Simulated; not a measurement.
# Molecular dynamics of C₂H₅AlBClO (part 1 of 3)

- system: C₂H₅AlBClO
- method: RKS B3LYP/def2-SVP

It belongs to a series of runs on one base structure; here: dynamics from the highest image of the converged band. Figures and captions count atoms from 1; the log counts them from 0 in places.

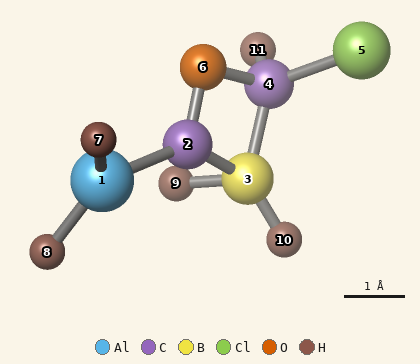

Figure 1. The input geometry (ball-and-stick view, seen at a tilt; atoms are numbered from 1 in the order of the input). Sticks mark near contacts. Bond lengths as drawn: Al–C 1.99 Å, Al–H 1.58 Å, B–C 1.54 to 1.64 Å, B–H 1.20 to 1.31 Å, C–Cl 1.78 Å, C–H 1.10 Å and C–O 1.34 to 1.48 Å.

**The input**
```yaml
crystal:
  periodic: [false, false, false]
  atoms:
    - { symbol: Al, position_ang: [0.585201, -2.299595, -0.023303] }
    - { symbol: C, position_ang: [0.07441, -0.373631, 0.073255] }
    - { symbol: B, position_ang: [0.277578, 0.947868, -0.693728] }
    - { symbol: C, position_ang: [-0.691647, 1.505556, 0.499469] }
    - { symbol: Cl, position_ang: [0.057159, 2.536749, 1.747449] }
    - { symbol: O, position_ang: [-0.794077, 0.106551, 0.97622] }
    - { symbol: H, position_ang: [0.987983, -3.016629, 1.324155] }
    - { symbol: H, position_ang: [0.668723, -2.972408, -1.448451] }
    - { symbol: H, position_ang: [-0.527602, 0.192048, -1.389333] }
    - { symbol: H, position_ang: [1.13768, 1.432903, -1.376687] }
    - { symbol: H, position_ang: [-1.710109, 1.883487, 0.331553] }
basis:
  gaussian: { orbitals: def2-SVP }
hamiltonian:
  xc: b3lyp
md:
  timestep: 0.5
  n_steps: 136
  ensemble: nve
  temperature: 100.0
  initial_velocities: maxwell_boltzmann
  seed: 6483
```

Command:
```bash
dft run input.yaml --threads 2 --pin off --max-ram 3072MiB --backend cpu --events-out ev --progress --plain --runs-dir out
```

**Output**
```
Engine: dft, aarch64-unknown-linux-gnu
Functional definition: B3LYP
  parameter a0 = 0.2
  parameter ax = 0.72
  parameter ac = 0.81
  exchange = (1 - a0 - ax)*slater_x + ax*b88_x + a0*exact_x
  correlation = (1 - ac)*vwn_rpa_c + ac*lyp_c
1256 factors; integrals over basis functions are off by at most 4.5e-4 eV
mean field evaluation 1: about -23982.5825 eV, gradient 3.8e1 eV
mean field evaluation 2: about -23979.3033 eV, gradient 5.2e1 eV
mean field evaluation 4: about -23986.6586 eV, gradient 4.3e0 eV
mean field evaluation 8: about -23986.7429 eV, gradient 6.6e-2 eV
mean field evaluation 16: about -23986.7429 eV, gradient 4.6e-5 eV
mean field -23986.74291541 eV, -881.4965433430 hartree, gradient 4.6e-5 eV, S^2 0.000000; 0 other end points of the search recorded, 0 dependent functions left out
the calculation of the forces begins
reference -23986.74321662 eV, -881.4965544123 hartree; 30, 30 occupied and 87, 87 virtual orbitals, 1256 factors
md step     0: t =     0.00 fs  T =   100.0 K  F+E_penalty+E_count = -23986.74291541 eV  E_kin = 0.116334 eV  conserved = -23986.62658141 eV  (28 SCF iters)
these checks for a lower state are left out or cut short: starts, cluster_reference, orbital_swaps, neighbouring_geometries, increment
1256 factors; integrals over basis functions are off by at most 4.5e-4 eV
mean field -23986.74087053 eV, -881.4964681949 hartree, gradient 2.0e-5 eV, S^2 0.000000; 0 other end points of the search recorded, 0 dependent functions left out
the calculation of the forces begins
reference -23986.74117157 eV, -881.4964792579 hartree; 30, 30 occupied and 87, 87 virtual orbitals, 1256 factors
md step     1: t =     0.50 fs  T =    98.3 K  F+E_penalty+E_count = -23986.74087053 eV  E_kin = 0.114303 eV  conserved = -23986.62656727 eV  (25 SCF iters)
[... from here on the SCF iterations and repeated set-up lines of each step are left out, up to the last step ...]
md step     2: t =     1.00 fs  T =    93.3 K  F+E_penalty+E_count = -23986.73500677 eV  E_kin = 0.108492 eV  conserved = -23986.62651476 eV  (25 SCF iters)
md step     3: t =     1.50 fs  T =    85.7 K  F+E_penalty+E_count = -23986.72617266 eV  E_kin = 0.099740 eV  conserved = -23986.62643251 eV  (26 SCF iters)
md step     4: t =     2.00 fs  T =    76.8 K  F+E_penalty+E_count = -23986.71568713 eV  E_kin = 0.089353 eV  conserved = -23986.62633439 eV  (27 SCF iters)
md step     5: t =     2.50 fs  T =    67.8 K  F+E_penalty+E_count = -23986.70510565 eV  E_kin = 0.078866 eV  conserved = -23986.62624004 eV  (27 SCF iters)
md step     6: t =     3.00 fs  T =    60.0 K  F+E_penalty+E_count = -23986.69591910 eV  E_kin = 0.069751 eV  conserved = -23986.62616803 eV  (26 SCF iters)
md step     7: t =     3.50 fs  T =    54.3 K  F+E_penalty+E_count = -23986.68926573 eV  E_kin = 0.063134 eV  conserved = -23986.62613128 eV  (25 SCF iters)
md step     8: t =     4.00 fs  T =    51.2 K  F+E_penalty+E_count = -23986.68572799 eV  E_kin = 0.059594 eV  conserved = -23986.62613427 eV  (26 SCF iters)
md step     9: t =     4.50 fs  T =    50.8 K  F+E_penalty+E_count = -23986.68526349 eV  E_kin = 0.059091 eV  conserved = -23986.62617247 eV  (25 SCF iters)
md step    10: t =     5.00 fs  T =    52.5 K  F+E_penalty+E_count = -23986.68727709 eV  E_kin = 0.061043 eV  conserved = -23986.62623364 eV  (26 SCF iters)
md step    11: t =     5.50 fs  T =    55.4 K  F+E_penalty+E_count = -23986.69080408 eV  E_kin = 0.064501 eV  conserved = -23986.62630313 eV  (27 SCF iters)
md step    12: t =     6.00 fs  T =    58.8 K  F+E_penalty+E_count = -23986.69474146 eV  E_kin = 0.068375 eV  conserved = -23986.62636672 eV  (27 SCF iters)
md step    13: t =     6.50 fs  T =    61.6 K  F+E_penalty+E_count = -23986.69807140 eV  E_kin = 0.071658 eV  conserved = -23986.62641362 eV  (27 SCF iters)
md step    14: t =     7.00 fs  T =    63.3 K  F+E_penalty+E_count = -23986.70003070 eV  E_kin = 0.073593 eV  conserved = -23986.62643799 eV  (27 SCF iters)
md step    15: t =     7.50 fs  T =    63.4 K  F+E_penalty+E_count = -23986.70020517 eV  E_kin = 0.073765 eV  conserved = -23986.62643975 eV  (27 SCF iters)
md step    16: t =     8.00 fs  T =    62.0 K  F+E_penalty+E_count = -23986.69854433 eV  E_kin = 0.072123 eV  conserved = -23986.62642135 eV  (27 SCF iters)
md step    17: t =     8.50 fs  T =    59.3 K  F+E_penalty+E_count = -23986.69531747 eV  E_kin = 0.068929 eV  conserved = -23986.62638856 eV  (27 SCF iters)
md step    18: t =     9.00 fs  T =    55.6 K  F+E_penalty+E_count = -23986.69102427 eV  E_kin = 0.064676 eV  conserved = -23986.62634829 eV  (27 SCF iters)
md step    19: t =     9.50 fs  T =    51.6 K  F+E_penalty+E_count = -23986.68628608 eV  E_kin = 0.059979 eV  conserved = -23986.62630754 eV  (27 SCF iters)
md step    20: t =    10.00 fs  T =    47.7 K  F+E_penalty+E_count = -23986.68173657 eV  E_kin = 0.055464 eV  conserved = -23986.62627212 eV  (27 SCF iters)
md step    21: t =    10.50 fs  T =    44.4 K  F+E_penalty+E_count = -23986.67792928 eV  E_kin = 0.051683 eV  conserved = -23986.62624610 eV  (29 SCF iters)
md step    22: t =    11.00 fs  T =    42.2 K  F+E_penalty+E_count = -23986.67527371 eV  E_kin = 0.049042 eV  conserved = -23986.62623127 eV  (27 SCF iters)
md step    23: t =    11.50 fs  T =    41.1 K  F+E_penalty+E_count = -23986.67400787 eV  E_kin = 0.047781 eV  conserved = -23986.62622685 eV  (27 SCF iters)
md step    24: t =    12.00 fs  T =    41.2 K  F+E_penalty+E_count = -23986.67420916 eV  E_kin = 0.047979 eV  conserved = -23986.62623015 eV  (27 SCF iters)
md step    25: t =    12.50 fs  T =    42.6 K  F+E_penalty+E_count = -23986.67583654 eV  E_kin = 0.049599 eV  conserved = -23986.62623735 eV  (27 SCF iters)
md step    26: t =    13.00 fs  T =    45.2 K  F+E_penalty+E_count = -23986.67878931 eV  E_kin = 0.052544 eV  conserved = -23986.62624492 eV  (27 SCF iters)
md step    27: t =    13.50 fs  T =    48.7 K  F+E_penalty+E_count = -23986.68295983 eV  E_kin = 0.056709 eV  conserved = -23986.62625125 eV  (27 SCF iters)
md step    28: t =    14.00 fs  T =    53.3 K  F+E_penalty+E_count = -23986.68825652 eV  E_kin = 0.061999 eV  conserved = -23986.62625771 eV  (27 SCF iters)
md step    29: t =    14.50 fs  T =    58.7 K  F+E_penalty+E_count = -23986.69458186 eV  E_kin = 0.068313 eV  conserved = -23986.62626839 eV  (27 SCF iters)
md step    30: t =    15.00 fs  T =    64.9 K  F+E_penalty+E_count = -23986.70176917 eV  E_kin = 0.075481 eV  conserved = -23986.62628849 eV  (26 SCF iters)
md step    31: t =    15.50 fs  T =    71.5 K  F+E_penalty+E_count = -23986.70950512 eV  E_kin = 0.083184 eV  conserved = -23986.62632146 eV  (25 SCF iters)
md step    32: t =    16.00 fs  T =    78.1 K  F+E_penalty+E_count = -23986.71728023 eV  E_kin = 0.090914 eV  conserved = -23986.62636600 eV  (28 SCF iters)
md step    33: t =    16.50 fs  T =    84.2 K  F+E_penalty+E_count = -23986.72440971 eV  E_kin = 0.097994 eV  conserved = -23986.62641553 eV  (28 SCF iters)
md step    34: t =    17.00 fs  T =    89.1 K  F+E_penalty+E_count = -23986.73013885 eV  E_kin = 0.103680 eV  conserved = -23986.62645895 eV  (28 SCF iters)
md step    35: t =    17.50 fs  T =    92.3 K  F+E_penalty+E_count = -23986.73381485 eV  E_kin = 0.107331 eV  conserved = -23986.62648375 eV  (28 SCF iters)
md step    36: t =    18.00 fs  T =    93.3 K  F+E_penalty+E_count = -23986.73507585 eV  E_kin = 0.108595 eV  conserved = -23986.62648103 eV  (28 SCF iters)
md step    37: t =    18.50 fs  T =    92.4 K  F+E_penalty+E_count = -23986.73399186 eV  E_kin = 0.107544 eV  conserved = -23986.62644779 eV  (28 SCF iters)
md step    38: t =    19.00 fs  T =    90.0 K  F+E_penalty+E_count = -23986.73111055 eV  E_kin = 0.104723 eV  conserved = -23986.62638769 eV  (28 SCF iters)
md step    39: t =    19.50 fs  T =    86.9 K  F+E_penalty+E_count = -23986.72739046 eV  E_kin = 0.101078 eV  conserved = -23986.62631216 eV  (28 SCF iters)
md step    40: t =    20.00 fs  T =    84.1 K  F+E_penalty+E_count = -23986.72402820 eV  E_kin = 0.097792 eV  conserved = -23986.62623618 eV  (28 SCF iters)
md step    41: t =    20.50 fs  T =    82.6 K  F+E_penalty+E_count = -23986.72222557 eV  E_kin = 0.096050 eV  conserved = -23986.62617523 eV  (28 SCF iters)
md step    42: t =    21.00 fs  T =    83.2 K  F+E_penalty+E_count = -23986.72294764 eV  E_kin = 0.096806 eV  conserved = -23986.62614180 eV  (28 SCF iters)
md step    43: t =    21.50 fs  T =    86.5 K  F+E_penalty+E_count = -23986.72672593 eV  E_kin = 0.100583 eV  conserved = -23986.62614296 eV  (30 SCF iters)
md step    44: t =    22.00 fs  T =    92.3 K  F+E_penalty+E_count = -23986.73354651 eV  E_kin = 0.107367 eV  conserved = -23986.62617902 eV  (29 SCF iters)
md step    45: t =    22.50 fs  T =   100.2 K  F+E_penalty+E_count = -23986.74284325 eV  E_kin = 0.116599 eV  conserved = -23986.62624377 eV  (28 SCF iters)
md step    46: t =    23.00 fs  T =   109.4 K  F+E_penalty+E_count = -23986.75359277 eV  E_kin = 0.127267 eV  conserved = -23986.62632607 eV  (28 SCF iters)
md step    47: t =    23.50 fs  T =   118.7 K  F+E_penalty+E_count = -23986.76448830 eV  E_kin = 0.138076 eV  conserved = -23986.62641218 eV  (28 SCF iters)
md step    48: t =    24.00 fs  T =   126.9 K  F+E_penalty+E_count = -23986.77415727 eV  E_kin = 0.147669 eV  conserved = -23986.62648780 eV  (29 SCF iters)
md step    49: t =    24.50 fs  T =   133.1 K  F+E_penalty+E_count = -23986.78138529 eV  E_kin = 0.154844 eV  conserved = -23986.62654080 eV  (28 SCF iters)
md step    50: t =    25.00 fs  T =   136.5 K  F+E_penalty+E_count = -23986.78531025 eV  E_kin = 0.158747 eV  conserved = -23986.62656317 eV  (28 SCF iters)
md step    51: t =    25.50 fs  T =   136.7 K  F+E_penalty+E_count = -23986.78555682 eV  E_kin = 0.159006 eV  conserved = -23986.62655092 eV  (28 SCF iters)
md step    52: t =    26.00 fs  T =   133.9 K  F+E_penalty+E_count = -23986.78229517 eV  E_kin = 0.155789 eV  conserved = -23986.62650641 eV  (29 SCF iters)
md step    53: t =    26.50 fs  T =   128.7 K  F+E_penalty+E_count = -23986.77620753 eV  E_kin = 0.149770 eV  conserved = -23986.62643720 eV  (28 SCF iters)
md step    54: t =    27.00 fs  T =   122.1 K  F+E_penalty+E_count = -23986.76836761 eV  E_kin = 0.142012 eV  conserved = -23986.62635573 eV  (28 SCF iters)
md step    55: t =    27.50 fs  T =   115.0 K  F+E_penalty+E_count = -23986.76004702 eV  E_kin = 0.133770 eV  conserved = -23986.62627679 eV  (28 SCF iters)
md step    56: t =    28.00 fs  T =   108.5 K  F+E_penalty+E_count = -23986.75248410 eV  E_kin = 0.126270 eV  conserved = -23986.62621451 eV  (28 SCF iters)
md step    57: t =    28.50 fs  T =   103.6 K  F+E_penalty+E_count = -23986.74666302 eV  E_kin = 0.120484 eV  conserved = -23986.62617909 eV  (28 SCF iters)
md step    58: t =    29.00 fs  T =   100.6 K  F+E_penalty+E_count = -23986.74315429 eV  E_kin = 0.116980 eV  conserved = -23986.62617435 eV  (27 SCF iters)
md step    59: t =    29.50 fs  T =    99.6 K  F+E_penalty+E_count = -23986.74205316 eV  E_kin = 0.115856 eV  conserved = -23986.62619725 eV  (28 SCF iters)
md step    60: t =    30.00 fs  T =   100.4 K  F+E_penalty+E_count = -23986.74302442 eV  E_kin = 0.116785 eV  conserved = -23986.62623935 eV  (27 SCF iters)
md step    61: t =    30.50 fs  T =   102.4 K  F+E_penalty+E_count = -23986.74543070 eV  E_kin = 0.119141 eV  conserved = -23986.62628985 eV  (28 SCF iters)
md step    62: t =    31.00 fs  T =   105.0 K  F+E_penalty+E_count = -23986.74849935 eV  E_kin = 0.122161 eV  conserved = -23986.62633853 eV  (28 SCF iters)
md step    63: t =    31.50 fs  T =   107.5 K  F+E_penalty+E_count = -23986.75148145 eV  E_kin = 0.125103 eV  conserved = -23986.62637831 eV  (29 SCF iters)
md step    64: t =    32.00 fs  T =   109.5 K  F+E_penalty+E_count = -23986.75376725 eV  E_kin = 0.127362 eV  conserved = -23986.62640540 eV  (27 SCF iters)
md step    65: t =    32.50 fs  T =   110.5 K  F+E_penalty+E_count = -23986.75494790 eV  E_kin = 0.128529 eV  conserved = -23986.62641919 eV  (29 SCF iters)
md step    66: t =    33.00 fs  T =   110.4 K  F+E_penalty+E_count = -23986.75482845 eV  E_kin = 0.128408 eV  conserved = -23986.62642087 eV  (29 SCF iters)
md step    67: t =    33.50 fs  T =   109.2 K  F+E_penalty+E_count = -23986.75341037 eV  E_kin = 0.126998 eV  conserved = -23986.62641242 eV  (28 SCF iters)
md step    68: t =    34.00 fs  T =   107.0 K  F+E_penalty+E_count = -23986.75086015 eV  E_kin = 0.124465 eV  conserved = -23986.62639551 eV  (29 SCF iters)
md step    69: t =    34.50 fs  T =   104.1 K  F+E_penalty+E_count = -23986.74747740 eV  E_kin = 0.121105 eV  conserved = -23986.62637222 eV  (28 SCF iters)
md step    70: t =    35.00 fs  T =   100.8 K  F+E_penalty+E_count = -23986.74366235 eV  E_kin = 0.117318 eV  conserved = -23986.62634457 eV  (28 SCF iters)
md step    71: t =    35.50 fs  T =    97.6 K  F+E_penalty+E_count = -23986.73988127 eV  E_kin = 0.113566 eV  conserved = -23986.62631481 eV  (28 SCF iters)
md step    72: t =    36.00 fs  T =    94.8 K  F+E_penalty+E_count = -23986.73662380 eV  E_kin = 0.110338 eV  conserved = -23986.62628619 eV  (28 SCF iters)
md step    73: t =    36.50 fs  T =    92.9 K  F+E_penalty+E_count = -23986.73434851 eV  E_kin = 0.108086 eV  conserved = -23986.62626285 eV  (28 SCF iters)
md step    74: t =    37.00 fs  T =    92.1 K  F+E_penalty+E_count = -23986.73342056 eV  E_kin = 0.107172 eV  conserved = -23986.62624862 eV  (28 SCF iters)
md step    75: t =    37.50 fs  T =    92.7 K  F+E_penalty+E_count = -23986.73405499 eV  E_kin = 0.107809 eV  conserved = -23986.62624597 eV  (28 SCF iters)
md step    76: t =    38.00 fs  T =    94.6 K  F+E_penalty+E_count = -23986.73628148 eV  E_kin = 0.110027 eV  conserved = -23986.62625480 eV  (28 SCF iters)
md step    77: t =    38.50 fs  T =    97.7 K  F+E_penalty+E_count = -23986.73994624 eV  E_kin = 0.113674 eV  conserved = -23986.62627262 eV  (28 SCF iters)
md step    78: t =    39.00 fs  T =   101.8 K  F+E_penalty+E_count = -23986.74475335 eV  E_kin = 0.118459 eV  conserved = -23986.62629483 eV  (28 SCF iters)
md step    79: t =    39.50 fs  T =   106.6 K  F+E_penalty+E_count = -23986.75033606 eV  E_kin = 0.124020 eV  conserved = -23986.62631637 eV  (28 SCF iters)
md step    80: t =    40.00 fs  T =   111.7 K  F+E_penalty+E_count = -23986.75633333 eV  E_kin = 0.130000 eV  conserved = -23986.62633371 eV  (28 SCF iters)
md step    81: t =    40.50 fs  T =   117.0 K  F+E_penalty+E_count = -23986.76244368 eV  E_kin = 0.136097 eV  conserved = -23986.62634618 eV  (28 SCF iters)
md step    82: t =    41.00 fs  T =   122.1 K  F+E_penalty+E_count = -23986.76843665 eV  E_kin = 0.142081 eV  conserved = -23986.62635533 eV  (28 SCF iters)
md step    83: t =    41.50 fs  T =   127.0 K  F+E_penalty+E_count = -23986.77412561 eV  E_kin = 0.147760 eV  conserved = -23986.62636512 eV  (28 SCF iters)
md step    84: t =    42.00 fs  T =   131.5 K  F+E_penalty+E_count = -23986.77931778 eV  E_kin = 0.152939 eV  conserved = -23986.62637833 eV  (29 SCF iters)
md step    85: t =    42.50 fs  T =   135.3 K  F+E_penalty+E_count = -23986.78377777 eV  E_kin = 0.157383 eV  conserved = -23986.62639437 eV  (28 SCF iters)
```

Run time: the B3LYP/def2-SVP dynamics run behind this (11 atoms in its input) took 8.1 min of wall time on 2 threads of Arm Neoverse V1, with a peak memory of 0.28 GiB. The host was shared, and the program was a development build.
